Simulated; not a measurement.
**C2H10BNSi: single point in a Gaussian basis, by script**

A script is to give a single point in a Gaussian basis; the system is C2H10BNSi. SMILES: BC(C)(N)[SiH3].

Computed with an electronic-structure code through its Python package. Level of theory: CAM-B3LYP/6-31G.

## Step 1: The system

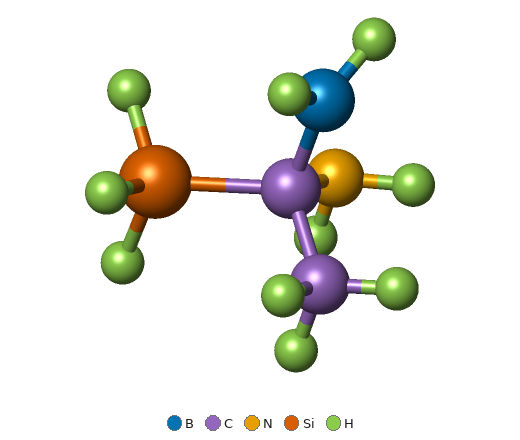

The starting structure, viewed from a chosen angle; boron blue, carbon purple, nitrogen amber, silicon orange, hydrogen green.

No structure file is read: the coordinates are typed or built in the script.

## Step 2: Script

c2h10bnsi.py reads:

```python
# -*- coding: utf-8 -*-
import argparse

import dft as az

parser = argparse.ArgumentParser(description="Electronic structure of the C2H10BNSi molecule.")
parser.add_argument("--basis", required=True, help="basis")
parser.add_argument("--xc", default="CAM-B3LYP", help="exchange-correlation functional")
args = parser.parse_args()


def main():
    geometry_ang = [
        ("B", [0.671, -0.9564, -1.3008]),
        ("C", [-0.1439, -0.1655, -0.122]),
        ("C", [0.3242, -0.6855, 1.2222]),
        ("N", [-1.5115, -0.3564, -0.262]),
        ("Si", [0.2428, 1.6663, -0.2916]),
        ("H", [1.8014, -0.8508, -1.3867]),
        ("H", [0.0449, -1.5221, -2.1185]),
        ("H", [0.1895, -1.758, 1.3276]),
        ("H", [-0.1566, -0.1448, 2.1095]),
        ("H", [1.4539, -0.5238, 1.3723]),
        ("H", [-1.8176, -1.3837, -0.1229]),
        ("H", [-2.0614, 0.142, 0.5327]),
        ("H", [-0.4899, 2.4325, 0.7878]),
        ("H", [1.6659, 1.9008, -0.1476]),
        ("H", [-0.2345, 2.1544, -1.5706]),
    ]
    mol = az.Crystal.molecule()
    for symbol, xyz in geometry_ang:
        mol = mol.atom(symbol, xyz)

    model = (
        mol.calculation()
        .basis(gaussian=args.basis)
        .functional(args.xc)
    )
    print(model.to_yaml())
    report = model.session().plan(threads=1).execute().report

    print("reference energy %16.6f eV" % report["reference_energy_ev"])
    print("total energy     %16.6f eV" % report["free_energy_ev"])
    print("occupied orbitals outside the frozen core (up, down):", report["n_occupied"], " frozen:", report["n_frozen"], " virtual:", report["n_virtual"])

    field = report["mean_field"]
    print("<S^2> =", round(abs(field["state"]["spin_squared"]), 4), " all-electron relativity setting:", field["relativity"])
    print("passes:", field["passes"])
    if "symmetry" in field:
        print("occupied orbitals by irrep:", field["symmetry"]["occupied"])


if __name__ == "__main__":
    main()
```

## Step 3: Launch

Command:

```
> python c2h10bnsi.py --basis 6-31G
```

Standard output:

```text
crystal:
  periodic: [false, false, false]
  atoms:
    - { symbol: B, position_ang: [0.671, -0.9564, -1.3008] }
    - { symbol: C, position_ang: [-0.1439, -0.1655, -0.122] }
    - { symbol: C, position_ang: [0.3242, -0.6855, 1.2222] }
    - { symbol: "N", position_ang: [-1.5115, -0.3564, -0.262] }
    - { symbol: Si, position_ang: [0.2428, 1.6663, -0.2916] }
    - { symbol: H, position_ang: [1.8014, -0.8508, -1.3867] }
    - { symbol: H, position_ang: [0.0449, -1.5221, -2.1185] }
    - { symbol: H, position_ang: [0.1895, -1.758, 1.3276] }
    - { symbol: H, position_ang: [-0.1566, -0.1448, 2.1095] }
    - { symbol: H, position_ang: [1.4539, -0.5238, 1.3723] }
    - { symbol: H, position_ang: [-1.8176, -1.3837, -0.1229] }
    - { symbol: H, position_ang: [-2.0614, 0.142, 0.5327] }
    - { symbol: H, position_ang: [-0.4899, 2.4325, 0.7878] }
    - { symbol: H, position_ang: [1.6659, 1.9008, -0.1476] }
    - { symbol: H, position_ang: [-0.2345, 2.1544, -1.5706] }
basis:
  gaussian:
    orbitals: "6-31G"
hamiltonian:
  xc: cam_b3lyp

reference energy    -12273.878471 eV
total energy        -12273.878471 eV
occupied orbitals outside the frozen core (up, down): [24, 24]  frozen: 0  virtual: [45, 45]
<S^2> = 0.0  all-electron relativity setting: none
passes: {'evaluations': 15, 'products': 13}
occupied orbitals by irrep: [{'A': 24}, {'A': 24}]
```

Run time: 4.9 s. Hardware: 1 thread of Intel Xeon Platinum 8259CL at 2.50GHz (Skylake/Cascade Lake), shared host; peak memory 0.24 GiB.

Lines on the test bed's own set-up are left out of the output.

A comment line of the script is reworded here; the code is as run.

## Step 4: What the engine kept of the run

The report of the run holds:

| item | value |
| --- | --- |
| SCF cycles in all | 17 |
| orbitals | 69 |
| total energy (eV) | -12273.87847 |

## Step 5: The command-line twin

The engine's input of that run, saved to a file, gives the whole log.

input.yaml reads:

```yaml
crystal:
  periodic: [false, false, false]
  atoms:
    - { symbol: B, position_ang: [0.671, -0.9564, -1.3008] }
    - { symbol: C, position_ang: [-0.1439, -0.1655, -0.122] }
    - { symbol: C, position_ang: [0.3242, -0.6855, 1.2222] }
    - { symbol: "N", position_ang: [-1.5115, -0.3564, -0.262] }
    - { symbol: Si, position_ang: [0.2428, 1.6663, -0.2916] }
    - { symbol: H, position_ang: [1.8014, -0.8508, -1.3867] }
    - { symbol: H, position_ang: [0.0449, -1.5221, -2.1185] }
    - { symbol: H, position_ang: [0.1895, -1.758, 1.3276] }
    - { symbol: H, position_ang: [-0.1566, -0.1448, 2.1095] }
    - { symbol: H, position_ang: [1.4539, -0.5238, 1.3723] }
    - { symbol: H, position_ang: [-1.8176, -1.3837, -0.1229] }
    - { symbol: H, position_ang: [-2.0614, 0.142, 0.5327] }
    - { symbol: H, position_ang: [-0.4899, 2.4325, 0.7878] }
    - { symbol: H, position_ang: [1.6659, 1.9008, -0.1476] }
    - { symbol: H, position_ang: [-0.2345, 2.1544, -1.5706] }
basis:
  gaussian: { orbitals: "6-31G" }
hamiltonian:
  xc: cam_b3lyp
```

Command:

```
> dft run input.yaml --threads 1 --pin off --max-ram 4096MiB --backend cpu --events-out ev --progress --plain --runs-dir out
```

Standard output:

```text
Warning: RAYON_NUM_THREADS=1 ignored (pool sized by the plan → 1); use --threads N
Engine: dft, x86_64-unknown-linux-gnu
Functional definition: CAM-B3LYP
  parameter alpha = 0.19
  parameter beta = 0.46
  parameter omega = 0.33/bohr
  parameter ac = 0.81
  exchange = (1 - alpha - beta)*b88_x + beta*b88_x_sr(omega) + alpha*exact_x + beta*exact_x_lr(omega)
  correlation = (1 - ac)*vwn5_c + ac*lyp_c
972 factors; integrals over basis functions are off by at most 2.0e-4 eV
412 factors; integrals over basis functions are off by at most 6.6e-6 eV
mean field evaluation 1: about -12268.9365 eV, gradient 4.5e1 eV
mean field evaluation 2: about -12268.2376 eV, gradient 4.9e1 eV
mean field evaluation 4: about -12273.6566 eV, gradient 1.7e0 eV
mean field evaluation 8: about -12273.8783 eV, gradient 1.2e-1 eV
mean field evaluation 16: about -12273.8783 eV, gradient 2.9e-5 eV
mean field -12273.87834819 eV, -451.0567097624 hartree, gradient 2.9e-5 eV, S^2 0.000000; 0 other end points of the search recorded, 0 dependent functions left out
reference -12273.87847111 eV, -451.0567142797 hartree; 24, 24 occupied and 45, 45 virtual orbitals, 972 factors
Total energy: -12273.87847111 eV, -451.0567142797 hartree
```

Wall time 4.7 s (1 thread of Intel Xeon Platinum 8259CL at 2.50GHz (Skylake/Cascade Lake), shared host); peak memory 0.2 GiB.

Script and command line differ by 0.000 meV in the energy.

## Step 6: What came out

| quantity | value |
| --- | --- |
| total energy | -12273.8785 eV |

The run converged in 17 cycles with 69 orbitals. The geometry is a force-field or estimated start, not a minimum of this method, and the basis set is short of its limit.
